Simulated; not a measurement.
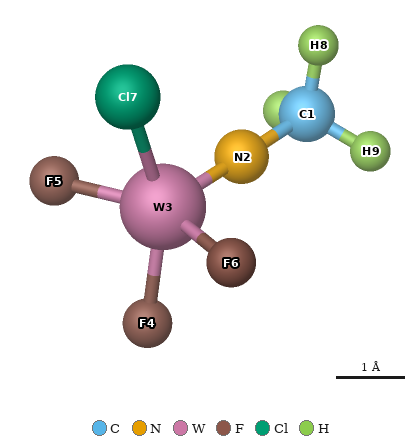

Figure 1. The input geometry of run 1 (ball-and-stick view, seen at a tilt; atoms are numbered from 1 in the order of the input). Sticks mark near contacts. Bond lengths as drawn: Cl–W 2.30 Å, C–H 1.09 Å, C–N 1.41 Å, F–W 1.87 Å and N–W 1.70 Å.

# What a change does: single-point calculation on CH3ClF3NW

System: CH3ClF3NW, SMILES C[N]=[W]([F])([F])([F])[Cl].
Method of run 1: RKS SPW92 (LDA)/def2-TZVPP.

The geometry comes from this level: PBE0-D4/def2-TZVP. Text and figures count atoms from 1; the logs count them from 0 in places.

### The input, run 1
```yaml
crystal:
  periodic: [false, false, false]
  atoms:
    - {symbol: C, position_ang: [0.514231, -1.711432, -0.064734]}
    - {symbol: N, position_ang: [0.073526, -0.368698, -0.011159]}
    - {symbol: W, position_ang: [-0.436056, 1.253140, 0.051550]}
    - {symbol: F, position_ang: [-2.302526, 1.205219, 0.143219]}
    - {symbol: F, position_ang: [-0.690118, 1.704495, -1.740993]}
    - {symbol: F, position_ang: [-0.509907, 1.621197, 1.879278]}
    - {symbol: Cl, position_ang: [1.532000, 2.434848, -0.017385]}
    - {symbol: H, position_ang: [1.606531, -1.735140, -0.115596]}
    - {symbol: H, position_ang: [0.188695, -2.249417, 0.829383]}
    - {symbol: H, position_ang: [0.106723, -2.205313, -0.950662]}
basis:
  gaussian: {orbitals: def2-TZVPP}
hamiltonian: {xc: lda}
output: {orbitals: {seedname: orbitals}}
```

Launched with:
```bash
dft run in.yaml --threads 4 --pin off --events-out ev --progress --plain --max-ram 11315MiB
```

Hardware: 4 threads of Arm Neoverse V1, 23 GiB of memory available, shared host.

### Output (run 1)
```
Functional definition: SPW92
  exchange = slater_x
  correlation = pw_c
1609 factors; their error is unknown
mean field evaluation 1: about -24948.3890 eV, gradient 1.1e2 eV
mean field evaluation 2: about -24629.5974 eV, gradient 3.5e2 eV
mean field evaluation 4: about -24960.0777 eV, gradient 7.4e1 eV
mean field evaluation 8: about -24970.6999 eV, gradient 1.1e0 eV
mean field evaluation 16: about -24970.6792 eV, gradient 1.1e-2 eV
mean field -24970.67923032 eV, -917.6555359798 hartree, gradient 5.1e-5 eV, S^2 0.000000; 0 other end points of the search recorded, 0 dependent functions left out
reference -24970.67927334 eV, -917.6555375610 hartree; 37, 37 occupied and 258, 258 virtual orbitals, 1609 factors
Total energy: -24970.67927334 eV, -917.6555375610 hartree
```

For run 2 the input was changed thus:
```diff
-hamiltonian: {xc: lda}
+hamiltonian: {xc: {name: wB97X-V}}
```

What does this change do to the results?

The total energies belong to different methods, so their difference says nothing on which is more stable or more accurate. The HOMO goes from −7.66 to −11.21 eV. The LUMO goes from −4.27 to −1.03 eV. On the same kind of shared host run 2 took about 6.9 times as long.

### Output (run 2)
```
Functional definition: wB97X-V
  parameter omega = 0.3/bohr
  parameter cx = 0.167
  parameter cx1 = 0.603
  parameter cx2 = 1.194
  parameter css0 = 0.556
  parameter css1 = -0.257
  parameter cos0 = 1.219
  parameter cos1 = -1.850
  parameter b = 6.0
  parameter c = 0.01
  exchange = spin_sum(e_x_unif_sr(omega)*poly(b97_u_x, 1 - cx, cx1, cx2)) + cx*exact_x_sr(omega) + exact_x_lr(omega)
  correlation = spin_sum(e_c_pw_same_spin*poly(b97_u_same, css0, css1))
      + integral(e_c_pw_opposite_spin*poly(b97_u_opposite, cos0, cos1)) + vv10(b, c)
1642 factors; their error is unknown
328 factors; integrals over basis functions are off by at most 2.4e-5 eV
mean field evaluation 1: about -25066.5946 eV, gradient 8.8e1 eV
mean field evaluation 2: about -25019.1572 eV, gradient 1.9e2 eV
mean field evaluation 4: about -25080.1242 eV, gradient 1.2e1 eV
mean field evaluation 8: about -25080.3528 eV, gradient 1.9e-1 eV
mean field evaluation 16: about -25080.3947 eV, gradient 5.7e-4 eV
mean field -25080.39472071 eV, -921.6875058839 hartree, gradient 5.2e-5 eV, S^2 0.000000; 0 other end points of the search recorded, 0 dependent functions left out
reference -25080.39471850 eV, -921.6875058026 hartree; 37, 37 occupied and 258, 258 virtual orbitals, 1642 factors
Total energy: -25080.39471850 eV, -921.6875058026 hartree
```

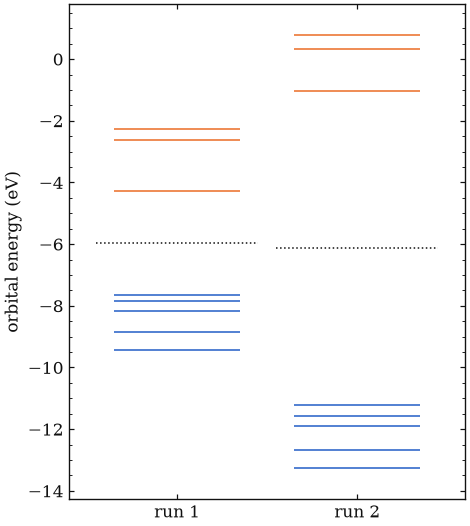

Figure 2. The five highest filled and three lowest empty orbital energies of the two runs; the dotted lines part filled from empty levels. The HOMO–LUMO gap is 3.39 eV in run 1 and 10.18 eV in run 2.

### The two runs side by side

| quantity | run 1 | run 2 |
| --- | --- | --- |
| outcome | converged | converged |
| total energy (hartree) | −917.655538 | −921.687506 |
| HOMO (eV) | −7.66 | −11.21 |
| LUMO (eV) | −4.27 | −1.03 |
| basis functions | 295 | 295 |
| wall time (shared host) | 2.3 s | 16 s |
